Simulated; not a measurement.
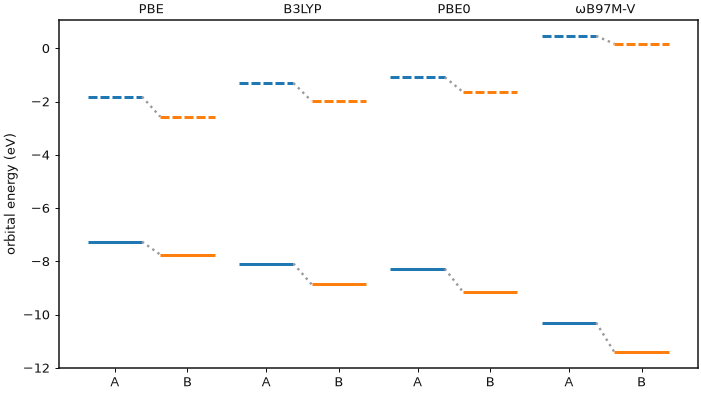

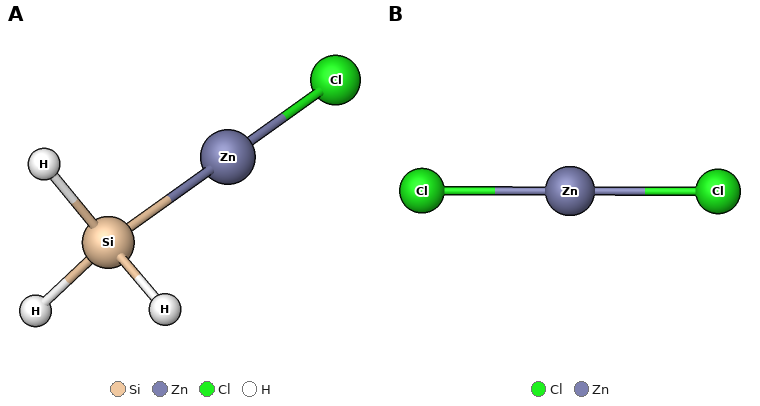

One change: A, ZnSiH₃Cl (SMILES [SiH3][Zn][Cl]), becomes B, ZnCl₂ (SMILES [Cl][Zn][Cl]). SiH₃ on Zn is replaced by Cl. HOMO (solid) and LUMO (dashed) computed in def2-TZVPP at PBE0-D4/def2-TZVP geometries, both minima by their frequencies, gas phase. Empty levels above zero depend strongly on the basis.

What does the change do to HOMO and LUMO?

PBE: the HOMO falls by 0.49 eV, the LUMO falls by 0.75 eV, and the separation goes from 5.44 to 5.18 eV. B3LYP: the HOMO falls by 0.78 eV, the LUMO falls by 0.67 eV, and the separation goes from 6.78 to 6.88 eV. PBE0: the HOMO falls by 0.87 eV, the LUMO falls by 0.55 eV, and the separation goes from 7.19 to 7.51 eV. ωB97M-V: the HOMO falls by 1.11 eV, the LUMO falls by 0.30 eV, and the separation goes from 10.77 to 11.58 eV.

Do the functionals agree on the effect?

They agree on the direction for both levels; the HOMO shift lies between −1.11 and −0.49 eV and the LUMO shift between −0.75 and −0.30 eV, while the separations themselves differ by up to 6.4 eV between functionals.
